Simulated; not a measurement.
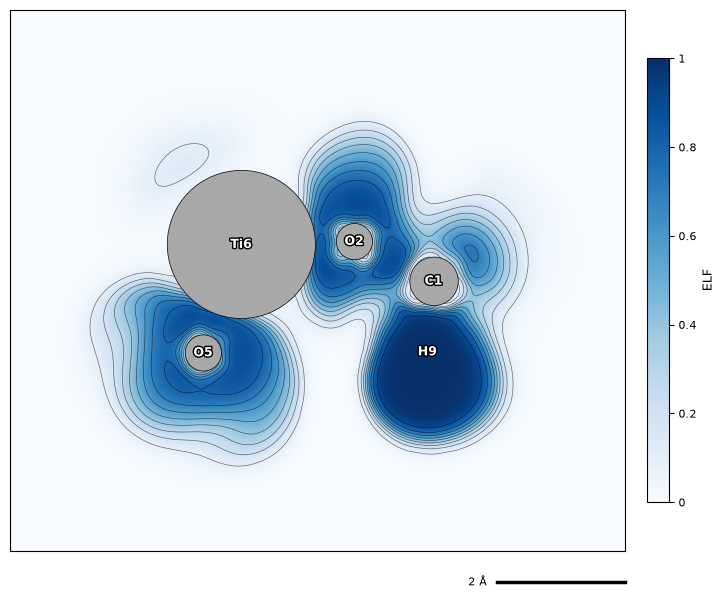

The picture shows: CH$_{6}$O$_{4}$Ti. Electron localisation function on the plane of atoms O2, C1 and H9. Grey discs cover the atomic cores.

Geometry: PBE0-D4/def2-SVP.

Theory: isolated molecule in a Gaussian basis; Kohn-Sham density functional theory, functional PBE0.

The calculation's input:

```
crystal:
  periodic: [false, false, false]
  atoms:
    - {symbol: C, position_ang: [-0.178840, -1.424895, 1.640456]}
    - {symbol: O, position_ang: [0.070052, -0.864442, 0.399588]}
    - {symbol: O, position_ang: [1.946536, 0.740291, -1.089208]}
    - {symbol: O, position_ang: [-0.764622, 0.276937, -2.154615]}
    - {symbol: O, position_ang: [-0.397863, 2.007357, 0.120996]}
    - {symbol: Ti, position_ang: [0.211680, 0.527215, -0.677942]}
    - {symbol: H, position_ang: [0.746742, -1.847185, 2.069690]}
    - {symbol: H, position_ang: [-0.915785, -2.243368, 1.555844]}
    - {symbol: H, position_ang: [-0.577230, -0.677021, 2.349598]}
    - {symbol: H, position_ang: [2.334477, 1.444776, -1.616056]}
    - {symbol: H, position_ang: [-1.200153, -0.503656, -2.506367]}
    - {symbol: H, position_ang: [-1.198096, 2.508791, -0.057982]}
basis:
  gaussian:
    orbitals: def2-SVPD
hamiltonian:
  xc: {name: PBE0}
output: {forces: true, orbitals: {seedname: orbitals}}
```

Command:

```sh
dft run input.yaml --threads 2 --pin off --max-ram 6090MiB --events-out events.jsonl --progress --plain --runs-dir runs
```

> Read the bonding off the picture.

Atoms in the plane: C, O, Ti and H.
C–O (1.38 Å): the ELF peaks at about 0.90 between the atoms, as expected for a shared but strongly polarised pair.
Ti–O (1.77 Å): the ELF peaks at about 0.85 in the valence shell of O, 0.5 Å from its nucleus, and drops to about 0.20 between the two atoms.
C–H (1.10 Å): the ELF climbs to about 1 towards the hydrogen, as it does in any bond to H; a covalent bond by its length.

Cost: a run of the calculation behind this (12 atoms in its input) took 8.1 s of wall time on 2 threads of Arm Neoverse V2. The host was shared, so the time is rough. The program was a development build.
